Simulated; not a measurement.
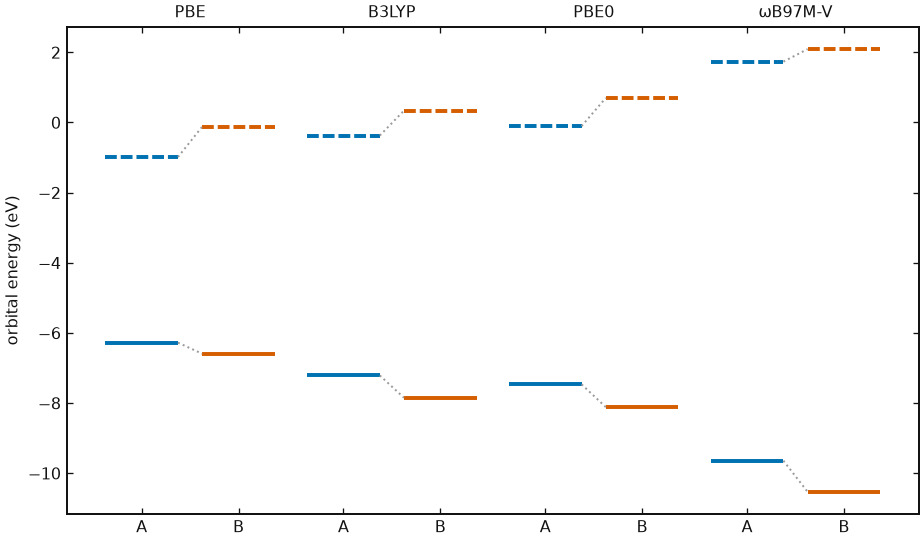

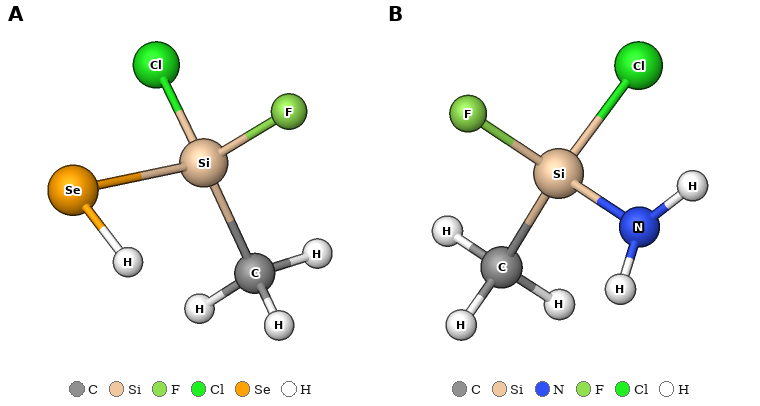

One change: A, CH₄ClFSeSi (SMILES C[Si@@](F)(Cl)[SeH]), becomes B, CH₅ClFNSi (SMILES C[Si@](N)(F)Cl). SeH on Si is replaced by NH₂. HOMO (solid) and LUMO (dashed) computed in def2-TZVPP at PBE0-D4/def2-TZVP geometries, both minima by their frequencies, gas phase. Empty levels above zero depend strongly on the basis.

**What does the change do to HOMO and LUMO?**

PBE: the HOMO falls by 0.32 eV, the LUMO rises by 0.87 eV, and the separation goes from 5.29 to 6.48 eV. B3LYP: the HOMO falls by 0.64 eV, the LUMO rises by 0.71 eV, and the separation goes from 6.84 to 8.19 eV. PBE0: the HOMO falls by 0.65 eV, the LUMO rises by 0.80 eV, and the separation goes from 7.36 to 8.82 eV. ωB97M-V: the HOMO falls by 0.89 eV, the LUMO rises by 0.36 eV, and the separation goes from 11.38 to 12.63 eV.

**Do the functionals agree on the effect?**

They agree on the direction for both levels; the HOMO shift lies between −0.89 and −0.32 eV and the LUMO shift between 0.36 and 0.87 eV, while the separations themselves differ by up to 6.2 eV between functionals.
